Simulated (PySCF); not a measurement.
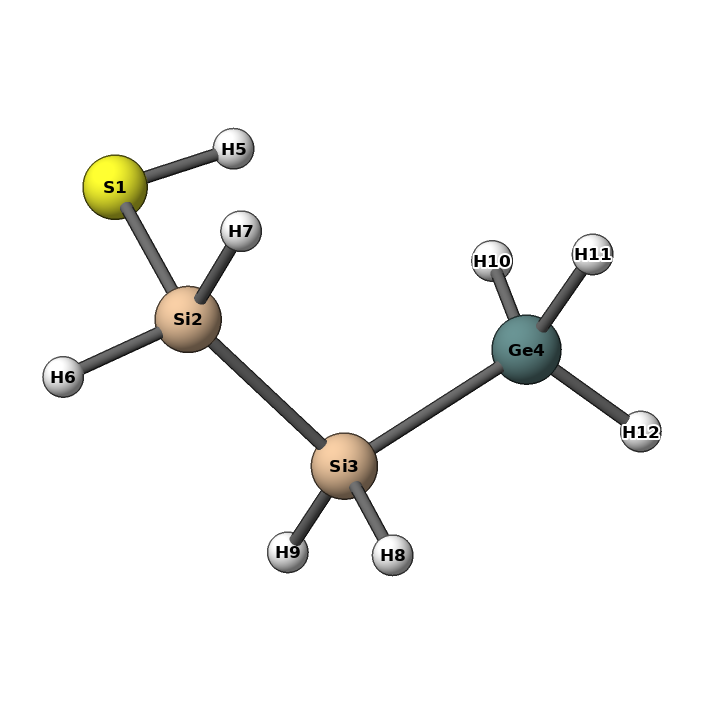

The questions are on isotropic NMR shieldings of the Si atoms. Geometry: a distorted geometry made from a computed GFN2-xTB structure, not a minimum. Level of theory: GIAO PBE0/pcSseg-1 NMR shielding, non-relativistic, gas phase (PySCF 2.14.0).

List the isotropic NMR shieldings of the Si atoms.

```tsv
atom	σ (ppm)
Si2	404.7
Si3	466.4
```

Cost: the PBE0/pcSseg-1 NMR shielding run behind this (12 atoms in its input) needed 16 s of wall time on one thread (processor not recorded).
